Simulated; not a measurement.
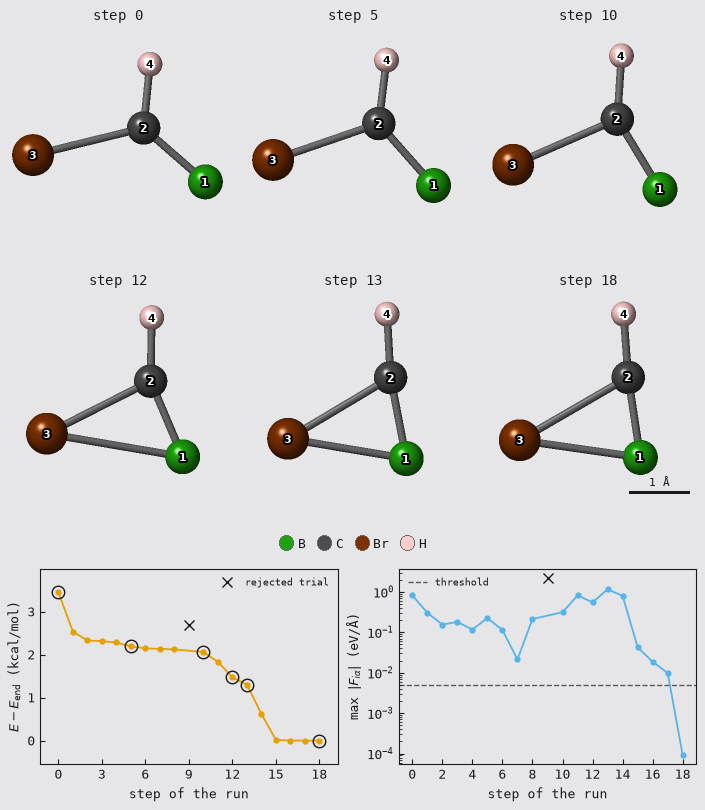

Frames of a relaxation of CHBBr (multiplicity 2), marked on the history of the run. A ball-and-stick model, seen face on.

All numbers below come from UKS PBE0-D4/def2-TZVP.

Input file:
```yaml
crystal:
  periodic: [false, false, false]
  atoms:
    - {symbol: B, position_ang: [0.766070, -0.976290, -0.809720]}
    - {symbol: C, position_ang: [0.144070, -0.109120, 0.071400]}
    - {symbol: Br, position_ang: [-1.337140, 1.053360, -0.368260]}
    - {symbol: H, position_ang: [0.427000, 0.032060, 1.106570]}
basis:
  gaussian: {orbitals: def2-TZVP}
magnetization: {spin_polarized: true, initial_magnetization: 1}
hamiltonian: {xc: pbe0, dispersion: d4}
relax: {f_tol: 0.005, max_steps: 200}
```

Command:
```bash
dft run in.yaml --threads 2 --pin off --events-out ev --progress --plain --max-ram 4352MiB
```

> Describe the path.

The energy falls by 3.45 kcal/mol in 17 accepted moves (18 points after the start). Largest force component: 0.82 eV/Å at the start, under 0.0001 eV/Å at the end. The line search rejected the trial step at point 9 of the run. The largest move after the best rigid fit is that of B1, 0.62 Å. Largest moves by element: B 0.62 Å, Br 0.44 Å, C 0.36 Å, H 0.26 Å. Among the contacts that change: B1–Br3 2.956 → 2.065 Å, C2–Br3 1.934 → 2.131 Å, B1–C2 1.384 → 1.366 Å, C2–H4 1.082 → 1.072 Å. New bonds form: B1–Br3 (2.96 → 2.07 Å). Among the angles between lasting bonds that change: B1–C2–Br3 125.2° → 68.4°, B1–C2–H4 125.0° → 175.6°, Br3–C2–H4 109.8° → 116.0°. From step 0 to 5: B1 moves most (0.13 Å), energy −1.25 kcal/mol. From step 5 to 10: B1 moves most (0.16 Å), energy −0.13 kcal/mol. From step 10 to 12: B1 moves most (0.13 Å), energy −0.59 kcal/mol. From step 12 to 13: B1 moves most (0.19 Å), energy −0.17 kcal/mol. From step 13 to 18: Br3 moves most (0.06 Å), energy −1.30 kcal/mol.

| step | E − E(0), kcal/mol | largest force component, eV/Å | note |
| --- | --- | --- | --- |
| 0 | 0.00 | 0.8163 |  |
| 1 | -0.91 | 0.3040 |  |
| 2 | -1.12 | 0.1551 |  |
| 3 | -1.13 | 0.1804 |  |
| 4 | -1.16 | 0.1169 |  |
| 5 | -1.25 | 0.2247 |  |
| 6 | -1.30 | 0.1133 |  |
| 7 | -1.31 | 0.0214 |  |
| 8 | -1.33 | 0.2129 |  |
| 9 | -0.75 | 2.2455 | rejected |
| 10 | -1.38 | 0.3132 |  |
| 11 | -1.61 | 0.8162 |  |
| 12 | -1.97 | 0.5499 |  |
| 13 | -2.14 | 1.1533 |  |
| 14 | -2.82 | 0.7951 |  |
| 15 | -3.43 | 0.0424 |  |
| 16 | -3.44 | 0.0186 |  |
| 17 | -3.45 | 0.0098 |  |
| 18 | -3.45 | 0.0001 |  |

Timing: the PBE0-D4/def2-TZVP relaxation behind this (4 atoms in its input) needed 52 s (wall time) on 2 threads of Arm Neoverse V2. The host was shared with other jobs. The program was a development build.
